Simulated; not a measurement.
Geometry relaxation, with input and output: WS2 (part 1 of 2)

WS2 (slab, 6 atoms in the cell), computed with DFT PBE+D3(BJ), scalar-relativistic, plane waves, PAW, PAW set soft_1, no spin polarisation.

The input holds or restrains some coordinates. Forces given for the steps count only the free coordinates. Figures and captions count atoms from 1; the log counts them from 0 in places.

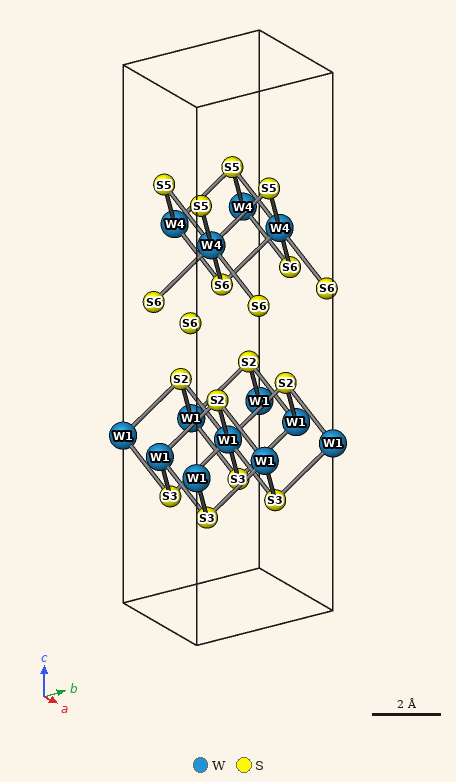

The structure as given in the input (ball-and-stick view of the 2 × 2 repeat of the cell, with the vacuum cut short, seen slightly off an axis; atoms are numbered from 1 in the order of the input). An atom can appear more than once, as a periodic image. Near neighbours in the periodic cell (some may lie outside the picture): W has 6 S at 2.42 to 2.43 Å; S has 3 W at 2.42 to 2.43 Å.

**Input file**
```yaml
crystal:
  lattice:
    - [3.1686761328, 0.0, 0.0]
    - [-1.5843380664, 2.7441540274, 0.0]
    - [0.0, 0.0, 23.8714679869]
  atoms:
    - { symbol: W, position: [0.0, 0.0, 0.2552920972] }
    - { symbol: S, position: [0.3333333333, 0.6666666667, 0.3218503474] }
    - { symbol: S, position: [0.6666666667, 0.3333333333, 0.1885095631] }
    - { symbol: W, position: [0.1666666667, 0.6666666667, 0.5150733918] }
    - { symbol: S, position: [0.5, 1.3333333333, 0.581855906] }
    - { symbol: S, position: [0.8333333333, 1.0, 0.4485155521] }
basis:
  ecutwfc: 420
kpoints:
  mp_grid: { grid: [12, 12, 1] }
hamiltonian:
  xc: pbe
  pseudopotentials: { kind: paw, paw: { folder: soft_1 } }
  dispersion: d3bj
scf:
  occupations: { method: gaussian, width: 0.1 }
output:
  forces: true
  eigenvalues: true
relax:
  adjacent_minimum: "off"
  f_tol: 0.003
  max_steps: 20
  constraints: [{ site: 2 }, { sites: [0, 1, 3, 4, 5], fix: xy }]
efield:
  axis: 3
  dipole_correction: true
  ramp_width: 0.04
```

Machine: 1 thread of Intel Xeon @ 2.90GHz (Ice Lake), 32 GiB of memory available, shared host.

Launched with:
```bash
dft run input.yaml --threads 1 --pin off --max-ram 3072MiB --backend cpu --events-out ev --progress --plain --runs-dir out
```

**The program's output**
```
Engine: dft, x86_64-unknown-linux-gnu
Pseudopotentials: kind: paw
Pseudopotential: W, paw, valence charge 14, recommended cutoff 420 eV (normal), [file]
Pseudopotential: S, paw, valence charge 6, recommended cutoff 420 eV (normal), [file]
Functional definition: PBE
  parameter kappa = 0.804
  parameter beta = 0.06672455060314922
  exchange = pbe_x(kappa = kappa, mu = beta*pi^2/3)
  correlation = pbe_c(beta = beta)
Crystal: 6 atoms, lattice volume = 207.570 Å³
Basis set: ecut = 420 eV, 4027 PW (Γ), exchange–correlation on 48×48×320 points (8 copies of the dense FFT grid, shifted against one another)
Bands: 32, of which v1, the nominal top of the filled ones, is band 26 counted from 1 (25 counted from 0)
Symmetry: 1 space group operations
k-points: 74 of 144 (time reversal used)
Non-local potential: W, projectors of the file, l = 0: 3, l = 1: 2, l = 2: 2, l = 3: 1
Non-local potential: S, projectors of the file, l = 0: 2, l = 1: 2, l = 2: 1
PAW form: soft (Blöchl's): semilocal exchange-correlation on the pseudo side does not see the compensation charge
PAW one-centre angular grid: W, 590 points (default); XC on 64 Gauss nodes
PAW one-centre angular grid: S, 110 points (default); XC on 64 Gauss nodes
Initial density: superposition of atomic densities (neutral atoms: chi_scale 0, normalization atom)
Initial wavefunctions: pseudopotential atomic-orbital guess
Functional: x = pbe(κ = 0.804, μ = 0.2195149727645171), c = pbe(β = 0.06672455060314922)
SCF iter   1: F=—  HF=-24386.243063 eV  |F-HF|=—  |Δ(HF+E_count)|=         —  Δρ=3.37e-2  dr2=2.83e0  ethr=3.10e-3  p=-0.000 e·Å  D=-2.99e-7 V/Å  ΔV_dip=0.00 eV  dr2_dipole=4.95e-10  V_vac-E_F(+/−)=5.86/5.86 eV  ⟨swp⟩=9.3  Hψ=14223  notcnv=0
efield: sawtooth ramp at fractional position 0.8652 (placed from the atoms, in the widest stretch of the axis that holds none; the zero of the levels goes with the place), width 0.0400; the density the first Hamiltonian is built on has a dipole p = -0.000 e·Å; the dipole correction subtracts the counter field D = -2.99e-7 V/Å, which shifts the + side's vacuum level by +0.00 eV against the − side's; the planar-averaged density in the ramp window peaks in size at 4.9e-7 e/Å³
preconditioner: auto → LDOS  [metal: Δε(μ)=0.022 eV  Ē_g=8.351 eV  σ=0.100 eV  W_gap=0.12  n_scr=16 (ndim 8)  ℏωp=15.5 eV  f_vac=0.464  D(μ)=3.23/eV (n_scr^D=12)  β→1.0]
SCF iter   2: F=—  HF=-24385.693931 eV  |F-HF|=—  |Δ(HF+E_count)|=   5.49e-1  Δρ=1.64e-2  dr2=1.03e0  ethr=3.10e-3  p=-0.002 e·Å  D=-1.32e-3 V/Å  ΔV_dip=0.03 eV  dr2_dipole=5.08e-5  V_vac-E_F(+/−)=4.32/4.29 eV  ⟨swp⟩=3.9  Hψ=7086  notcnv=0  defer=83
SCF iter   3: F=—  HF=-24385.435737 eV  |F-HF|=—  |Δ(HF+E_count)|=   2.58e-1  Δρ=4.12e-3  dr2=6.71e-2  ethr=1.99e-3  p=0.000 e·Å  D=4.35e-4 V/Å  ΔV_dip=-0.01 eV  dr2_dipole=1.56e-5  V_vac-E_F(+/−)=5.04/5.05 eV  ⟨swp⟩=3.4  Hψ=5203  notcnv=0  defer=83
SCF iter   4: F=—  HF=-24385.418046 eV  |F-HF|=—  |Δ(HF+E_count)|=   1.77e-2  Δρ=1.02e-3  dr2=2.76e-3  ethr=1.29e-4  p=-0.000 e·Å  D=-8.78e-5 V/Å  ΔV_dip=0.00 eV  dr2_dipole=5.55e-7  V_vac-E_F(+/−)=4.91/4.90 eV  ⟨swp⟩=2.4  Hψ=4097  notcnv=0  defer=82
SCF iter   5: F=—  HF=-24385.417657 eV  |F-HF|=—  |Δ(HF+E_count)|=   3.90e-4  Δρ=1.74e-4  dr2=3.69e-5  ethr=5.31e-6  p=0.000 e·Å  D=6.30e-5 V/Å  ΔV_dip=-0.00 eV  dr2_dipole=6.92e-8  V_vac-E_F(+/−)=4.89/4.89 eV  ⟨swp⟩=3.2  Hψ=5174  notcnv=0  defer=82
SCF iter   6: F=—  HF=-24385.417602 eV  |F-HF|=—  |Δ(HF+E_count)|=   5.51e-5  Δρ=3.29e-5  dr2=2.11e-6  ethr=7.10e-8  p=-0.000 e·Å  D=-3.13e-5 V/Å  ΔV_dip=0.00 eV  dr2_dipole=1.89e-8  V_vac-E_F(+/−)=4.89/4.89 eV  ⟨swp⟩=2.8  Hψ=4933  notcnv=0  defer=82
SCF iter   7: F=—  HF=-24385.417603 eV  |F-HF|=—  |Δ(HF+E_count)|=   1.02e-6  Δρ=8.99e-6  dr2=2.44e-7  ethr=4.33e-10  p=0.000 e·Å  D=1.68e-5 V/Å  ΔV_dip=-0.00 eV  dr2_dipole=3.49e-10  V_vac-E_F(+/−)=4.89/4.89 eV  ⟨swp⟩=13.7  Hψ=14508  notcnv=0
iter 8 did not close the SCF: its close was put off until two iterations running show no level that it waits for move by more than its bar (scf_convergence_deferred on its scf_iter line)
SCF iter   8: F=-24385.417603 eV  HF=-24385.417603 eV  |F-HF|=2.24e-9  |Δ(HF+E_count)|=   5.41e-8  Δρ=2.76e-6  dr2=2.23e-8  ethr=4.33e-10  p=-0.000 e·Å  D=-3.98e-6 V/Å  ΔV_dip=0.00 eV  dr2_dipole=5.50e-12  V_vac-E_F(+/−)=4.89/4.89 eV  ⟨swp⟩=5.2  Hψ=9296  notcnv=0
SCF iter   9: F=-24385.417603 eV  HF=-24385.417603 eV  |F-HF|=2.10e-9  |Δ(HF+E_count)|=   1.06e-8  Δρ=5.77e-7  dr2=4.50e-10  ethr=4.28e-11  p=0.000 e·Å  D=4.22e-7 V/Å  ΔV_dip=-0.00 eV  dr2_dipole=2.28e-11  V_vac-E_F(+/−)=4.89/4.89 eV  ⟨swp⟩=2.2  Hψ=7854  notcnv=0
SCF 1 converged in 9 iterations: F = -24385.417603 eV  dr2 = 4.50e-10
  greatest PAW one-centre occupation: 0.999 electrons in one spin orbital (limit 2), on the W atom at site 3 (counted from 0), in its partial waves of l = 0
relax step   1: F+E_penalty+E_count = -24385.41760274 eV  Δ(F+E_penalty+E_count) = +0.000e0 eV  max|allowed force component| = 1.101e-1 eV/Å  Δτ_max = 0.0000 Å  (9 SCF iters, dr2 threshold 2.25e-7 eV, accepted)
Initial density: handed on by an earlier stage of this run
Initial wavefunctions: those handed on with the density
iter 1 solved again at ethr=3.36e-4 eV; its pass at ethr=3.10e-3 eV (dr2=1.75e-1 eV) is discarded
SCF iter   1: F=—  HF=-24385.458410 eV  |F-HF|=—  |Δ(HF+E_count)|=         —  Δρ=9.60e-3  dr2=1.77e-1  ethr=3.36e-4  p=-0.000 e·Å  D=-3.18e-7 V/Å  ΔV_dip=0.00 eV  dr2_dipole=1.50e-2  V_vac-E_F(+/−)=4.89/4.89 eV  ⟨swp⟩=1.3  Hψ=11773  notcnv=0  defer=74
efield: sawtooth ramp at fractional position 0.8652 (handed on by an earlier solve), width 0.0400; the density the first Hamiltonian is built on has a dipole p = -0.000 e·Å; the dipole correction subtracts the counter field D = -3.18e-7 V/Å, which shifts the + side's vacuum level by +0.00 eV against the − side's; the planar-averaged density in the ramp window peaks in size at 1.4e-6 e/Å³
preconditioner: auto → LDOS  [metal: Δε(μ)=0.039 eV  Ē_g=7.993 eV  σ=0.100 eV  W_gap=0.21  n_scr=16 (ndim 8)  ℏωp=15.5 eV  f_vac=0.479  D(μ)=2.35/eV (n_scr^D=10)  β→1.0]
SCF iter   2: F=—  HF=-24385.436505 eV  |F-HF|=—  |Δ(HF+E_count)|=   2.19e-2  Δρ=3.16e-3  dr2=2.96e-2  ethr=3.36e-4  p=0.002 e·Å  D=2.11e-3 V/Å  ΔV_dip=-0.05 eV  dr2_dipole=1.43e-5  V_vac-E_F(+/−)=4.86/4.91 eV  ⟨swp⟩=2.0  Hψ=4423  notcnv=0  defer=74
SCF iter   3: F=—  HF=-24385.427116 eV  |F-HF|=—  |Δ(HF+E_count)|=   9.39e-3  Δρ=1.22e-3  dr2=5.38e-3  ethr=5.68e-5  p=-0.001 e·Å  D=-1.11e-3 V/Å  ΔV_dip=0.03 eV  dr2_dipole=3.67e-5  V_vac-E_F(+/−)=4.93/4.91 eV  ⟨swp⟩=2.4  Hψ=4571  notcnv=0  defer=74
SCF iter   4: F=—  HF=-24385.425212 eV  |F-HF|=—  |Δ(HF+E_count)|=   1.90e-3  Δρ=1.90e-4  dr2=8.17e-5  ethr=1.03e-5  p=0.000 e·Å  D=1.70e-4 V/Å  ΔV_dip=-0.00 eV  dr2_dipole=2.50e-9  V_vac-E_F(+/−)=4.90/4.91 eV  ⟨swp⟩=2.7  Hψ=4383  notcnv=0  defer=74
SCF iter   5: F=—  HF=-24385.425049 eV  |F-HF|=—  |Δ(HF+E_count)|=   1.63e-4  Δρ=4.30e-5  dr2=5.71e-6  ethr=1.57e-7  p=0.000 e·Å  D=7.41e-5 V/Å  ΔV_dip=-0.00 eV  dr2_dipole=3.67e-7  V_vac-E_F(+/−)=4.91/4.91 eV  ⟨swp⟩=2.8  Hψ=4949  notcnv=0  defer=81
iter 6 did not close the SCF: its close was put off until two iterations running show no level that it waits for move by more than its bar (scf_convergence_deferred on its scf_iter line)
SCF iter   6: F=-24385.425049 eV  HF=-24385.425049 eV  |F-HF|=1.41e-7  |Δ(HF+E_count)|=   6.02e-7  Δρ=8.07e-6  dr2=1.19e-7  ethr=1.46e-9  p=0.000 e·Å  D=1.62e-4 V/Å  ΔV_dip=-0.00 eV  dr2_dipole=4.28e-9  V_vac-E_F(+/−)=4.90/4.91 eV  ⟨swp⟩=13.2  Hψ=13764  notcnv=0
iter 7 did not close the SCF: its close was put off until two iterations running show no level that it waits for move by more than its bar (scf_convergence_deferred on its scf_iter line)
SCF iter   7: F=-24385.425049 eV  HF=-24385.425049 eV  |F-HF|=3.90e-9  |Δ(HF+E_count)|=   1.82e-7  Δρ=1.86e-6  dr2=1.44e-8  ethr=2.29e-10  p=0.000 e·Å  D=1.71e-4 V/Å  ΔV_dip=-0.00 eV  dr2_dipole=6.16e-10  V_vac-E_F(+/−)=4.90/4.91 eV  ⟨swp⟩=3.1  Hψ=9554  notcnv=0
SCF iter   8: F=-24385.425049 eV  HF=-24385.425049 eV  |F-HF|=1.28e-9  |Δ(HF+E_count)|=   3.91e-9  Δρ=4.22e-7  dr2=4.66e-10  ethr=2.76e-11  p=0.000 e·Å  D=1.73e-4 V/Å  ΔV_dip=-0.00 eV  dr2_dipole=4.23e-11  V_vac-E_F(+/−)=4.90/4.91 eV  ⟨swp⟩=2.0  Hψ=6757  notcnv=0
SCF 2 converged in 8 iterations: F = -24385.425049 eV  dr2 = 4.66e-10
relax step   2: F+E_penalty+E_count = -24385.42504939 eV  Δ(F+E_penalty+E_count) = -7.447e-3 eV  max|allowed force component| = 1.264e-1 eV/Å  Δτ_max = 0.1906 Å  (8 SCF iters, dr2 threshold 7.57e-7 eV, accepted)
SCF iter   1: F=—  HF=-24385.426614 eV  |F-HF|=—  |Δ(HF+E_count)|=         —  Δρ=5.39e-4  dr2=7.24e-4  ethr=1.09e-5  p=0.000 e·Å  D=1.73e-4 V/Å  ΔV_dip=-0.00 eV  dr2_dipole=7.38e-7  V_vac-E_F(+/−)=4.90/4.91 eV  ⟨swp⟩=3.4  Hψ=5950  notcnv=0  defer=81
efield: sawtooth ramp at fractional position 0.8652 (handed on by an earlier solve), width 0.0400; the density the first Hamiltonian is built on has a dipole p = 0.000 e·Å; the dipole correction subtracts the counter field D = 1.73e-4 V/Å, which shifts the + side's vacuum level by -0.00 eV against the − side's; the planar-averaged density in the ramp window peaks in size at 1.3e-6 e/Å³
preconditioner: auto → LDOS  [metal: Δε(μ)=0.044 eV  Ē_g=7.996 eV  σ=0.100 eV  W_gap=0.24  n_scr=16 (ndim 8)  ℏωp=15.5 eV  f_vac=0.478  D(μ)=2.44/eV (n_scr^D=10)  β→1.0]
SCF iter   2: F=—  HF=-24385.426389 eV  |F-HF|=—  |Δ(HF+E_count)|=   2.25e-4  Δρ=1.99e-4  dr2=1.73e-4  ethr=1.39e-6  p=-0.000 e·Å  D=-1.21e-4 V/Å  ΔV_dip=0.00 eV  dr2_dipole=1.67e-7  V_vac-E_F(+/−)=4.90/4.90 eV  ⟨swp⟩=2.0  Hψ=4551  notcnv=0  defer=81
SCF iter   3: F=—  HF=-24385.426356 eV  |F-HF|=—  |Δ(HF+E_count)|=   3.30e-5  Δρ=5.57e-5  dr2=1.34e-5  ethr=3.32e-7  p=0.000 e·Å  D=1.32e-5 V/Å  ΔV_dip=-0.00 eV  dr2_dipole=7.52e-8  V_vac-E_F(+/−)=4.90/4.90 eV  ⟨swp⟩=2.3  Hψ=4099  notcnv=0  defer=81
SCF iter   4: F=-24385.426353 eV  HF=-24385.426353 eV  |F-HF|=9.87e-8  |Δ(HF+E_count)|=   3.24e-6  Δρ=8.58e-6  dr2=2.57e-7  ethr=1.92e-9  p=0.000 e·Å  D=4.64e-6 V/Å  ΔV_dip=-0.00 eV  dr2_dipole=1.47e-8  V_vac-E_F(+/−)=4.90/4.90 eV  ⟨swp⟩=10.2  Hψ=15339  notcnv=0
SCF 3 converged in 4 iterations: F = -24385.426353 eV  dr2 = 2.57e-7
relax step   3: F+E_penalty+E_count = -24385.42635258 eV  Δ(F+E_penalty+E_count) = -1.303e-3 eV  max|allowed force component| = 5.050e-3 eV/Å  Δτ_max = 0.0141 Å  (4 SCF iters, dr2 threshold 9.99e-7 eV, accepted)
iter 1 solved again at ethr=4.86e-10 eV; its pass at ethr=3.10e-3 eV (dr2=2.53e-7 eV) is discarded
SCF iter   1: F=—  HF=-24385.426379 eV  |F-HF|=—  |Δ(HF+E_count)|=         —  Δρ=8.47e-6  dr2=2.54e-7  ethr=4.86e-10  p=0.000 e·Å  D=4.64e-6 V/Å  ΔV_dip=-0.00 eV  dr2_dipole=1.46e-8  V_vac-E_F(+/−)=4.90/4.90 eV  ⟨swp⟩=1.0  Hψ=6512  notcnv=0
efield: sawtooth ramp at fractional position 0.8652 (handed on by an earlier solve), width 0.0400; the density the first Hamiltonian is built on has a dipole p = 0.000 e·Å; the dipole correction subtracts the counter field D = 4.64e-6 V/Å, which shifts the + side's vacuum level by -0.00 eV against the − side's; the planar-averaged density in the ramp window peaks in size at 1.3e-6 e/Å³
preconditioner: auto → LDOS  [metal: Δε(μ)=0.046 eV  Ē_g=7.998 eV  σ=0.100 eV  W_gap=0.25  n_scr=16 (ndim 8)  ℏωp=15.5 eV  f_vac=0.478  D(μ)=2.43/eV (n_scr^D=10)  β→1.0]
SCF iter   2: F=—  HF=-24385.426353 eV  |F-HF|=—  |Δ(HF+E_count)|=   2.63e-5  Δρ=4.67e-6  dr2=1.00e-7  ethr=4.86e-10  p=-0.000 e·Å  D=-2.05e-6 V/Å  ΔV_dip=0.00 eV  dr2_dipole=5.27e-13  V_vac-E_F(+/−)=4.90/4.90 eV  ⟨swp⟩=2.2  Hψ=3894  notcnv=0
SCF iter   3: F=-24385.426353 eV  HF=-24385.426353 eV  |F-HF|=3.25e-9  |Δ(HF+E_count)|=   1.23e-9  Δρ=1.15e-6  dr2=4.07e-9  ethr=1.73e-11  p=0.000 e·Å  D=2.66e-6 V/Å  ΔV_dip=-0.00 eV  dr2_dipole=7.37e-11  V_vac-E_F(+/−)=4.90/4.90 eV  ⟨swp⟩=4.9  Hψ=11469  notcnv=0
SCF 4 converged in 3 iterations: F = -24385.426353 eV  dr2 = 4.07e-9
relax step   4: F+E_penalty+E_count = -24385.42635275 eV  Δ(F+E_penalty+E_count) = -1.670e-7 eV  max|allowed force component| = 5.054e-3 eV/Å  Δτ_max = 0.0000 Å  (3 SCF iters, accepted)
```
